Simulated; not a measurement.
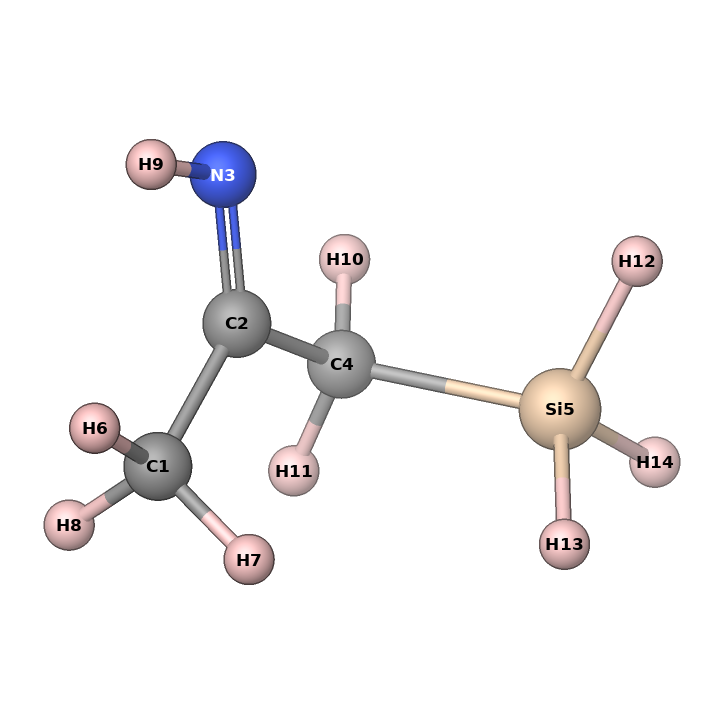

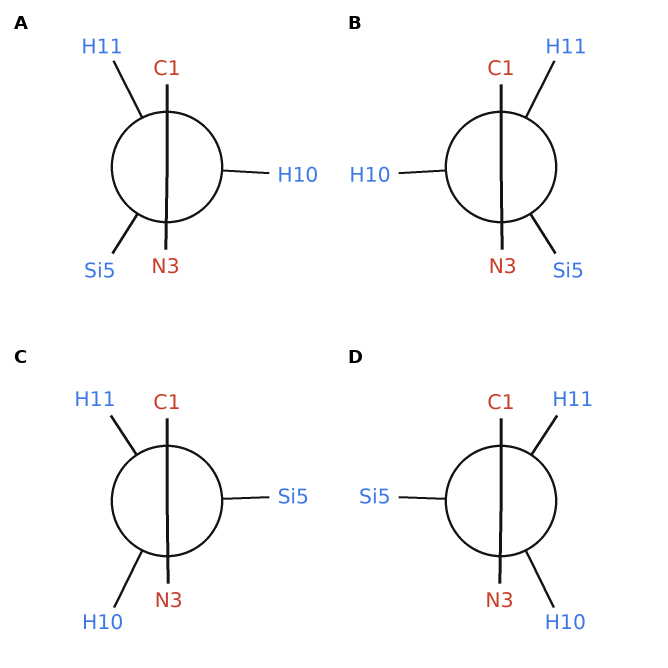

Distant atoms are faded towards the background colour. Bonds that would overlap in a projection are set slightly apart. Computed geometry: PBE0-D4/def2-TZVP optimisation. No frequency run is at hand to confirm it as a minimum.

### Which Newman projection shows the view along C2–C4, with C2 in front?

D. The torsion angle N3–C2–C4–Si5 is 91°, about perpendicular.

Time and hardware: the PBE0-D4/def2-TZVP relaxation behind this (14 atoms in its input) needed 47 s of wall time on 4 threads of Arm Neoverse V1. The host was shared with other jobs. The program was a development build.
